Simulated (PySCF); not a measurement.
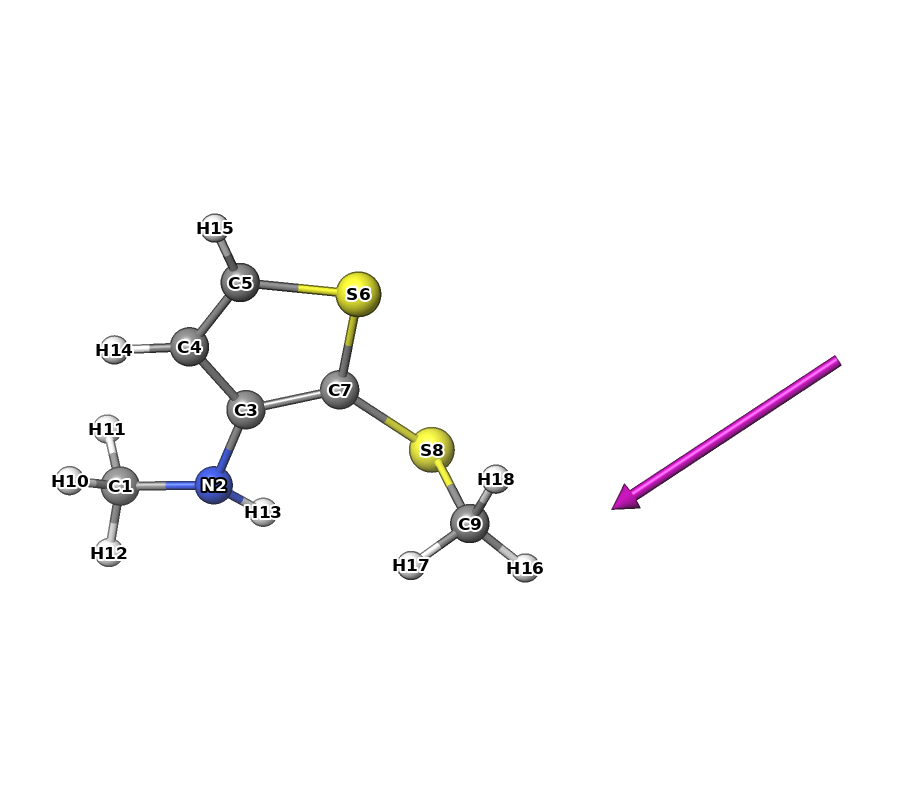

The arrow beside the molecule shows the direction of the dipole moment, from the negative to the positive end (its length means nothing). Computed geometry: GFN2-xTB optimisation. No frequency run is at hand to confirm it as a minimum. Method: PBE0/pcSseg-1, gas phase (PySCF 2.14.0).

Estimate the dipole moment.

2.08 D; it points from the side of H18 to the side of H10, H12 (the outermost atoms at the two ends).

Run time: the PBE0/pcSseg-1 NMR shielding run behind this (18 atoms in its input) needed 51 s of wall time on one thread of Arm Neoverse V1, with a peak memory of 1 GiB. The host was shared, so the time is rough.
